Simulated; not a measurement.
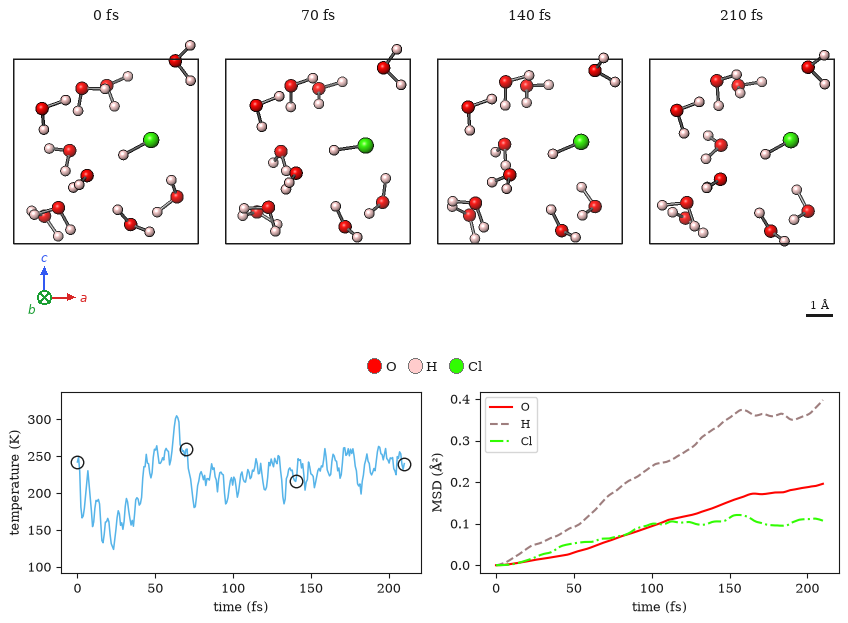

Molecular dynamics of a periodic cell with 10 H2O + 1 HCl at 0.932 g/cm³, 210 fs long. Frames and the history of the run. Style: ball-and-stick. Shown: the simulation cell, along the b axis. Atoms that leave the cell re-enter on the other side.

The calculation used DFT PBE-D3(BJ), scalar-relativistic, plane waves, PAW. Settings: plane-wave cutoff 420 eV; k-point mesh 1 × 1 × 1; Fermi-Dirac smearing 0.05 eV; low-accuracy preset; Langevin thermostat (NVT); set temperature 250 K; time step 0.75 fs; H given the mass 2.014 u; friction 0.02 per fs.

What happens in this trajectory?

Over the second half the temperature averages 234 K (spread ±16 K). The potential energy in the second half lies on average 14.2 meV per atom above the first frame. Root-mean-square distances from the starting positions over the second half, with the common drift of all atoms taken out: H 0.58 Å, O 0.39 Å, Cl 0.32 Å. The heavy atoms stay within a fraction of a molecule's size of their starting places; so short a run doesn't tell a liquid from a solid.

Limits of the set-up: the program's low-accuracy preset was used; masses were changed (H 2.014 u), which shifts the vibrations; the periodic images lie only 7.3 Å apart, so the values are limited by the cell's size.

Time and hardware: the PBE-D3(BJ) dynamics run behind this (32 atoms in its input) took 7.8 min on one thread of Arm Neoverse V2, with a peak memory of 0.45 GiB. Launch command: `dft run input.yaml --threads 1 --pin off --max-ram 3072MiB --backend cpu --events-out ev --progress --plain --runs-dir out`. The host was shared with other jobs. The program was a development build.
